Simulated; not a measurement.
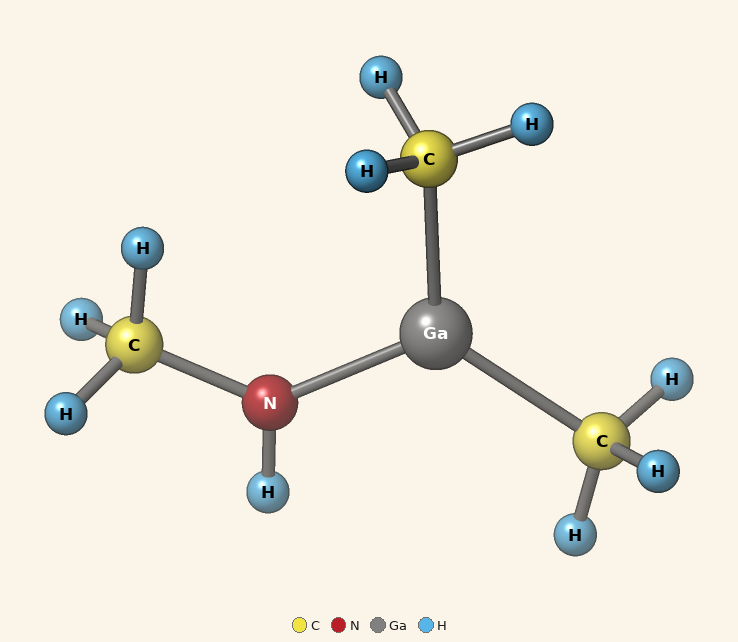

Distant atoms are faded towards the background colour. The geometry was computed by an optimisation with PBE0-D4/def2-TZVP.

Q: List the symmetry elements and name the point group.

A: It has 1 mirror plane, so the point group is Cs. The group has 2 operations. The geometry is achiral, and symmetry allows a dipole moment.

Time and hardware: a run of the PBE0-D4/def2-TZVP relaxation behind this took 69 s on one NVIDIA H100 GPU, with 2 threads of AMD EPYC 7R13. Shared host and GPU; development build.
